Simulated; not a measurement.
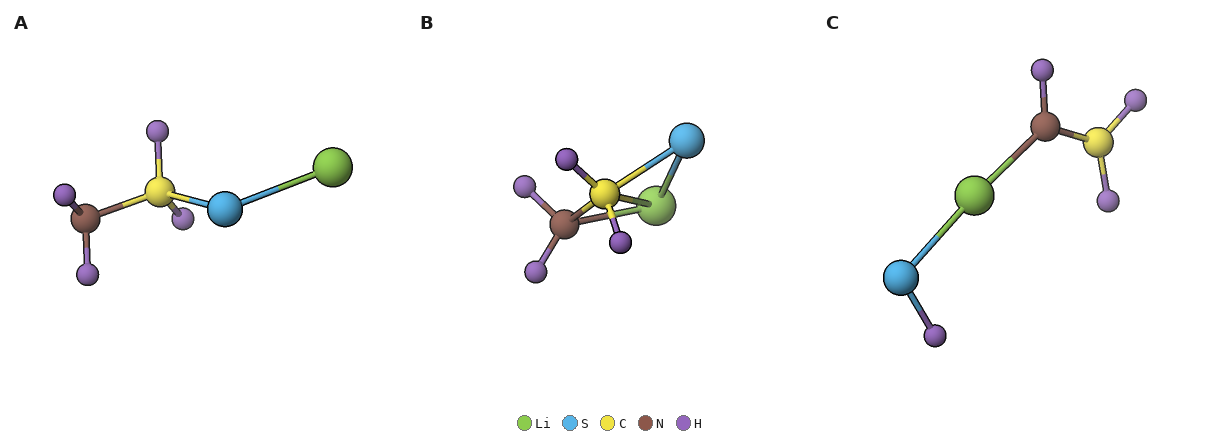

3 stationary structures of one formula. Geometries: PBE-D4/def2-SVP. Electronic energies: PBE-D4/def2-SVP, without zero-point energy. No frequency run is at hand to confirm each as a minimum. Each is one conformer, not always the lowest.

**Rank them by energy, lowest first.**

B is lowest (C1); C lies 9.9 kcal/mol above it (Cs), A lies 16.2 kcal/mol above it (Cs).

Timing: 3 timed runs behind this (inputs of 8 atoms) needed 23 to 96 s of wall time each, on 2 threads of Arm Neoverse V2. The hosts were shared with other jobs. The program was a development build.
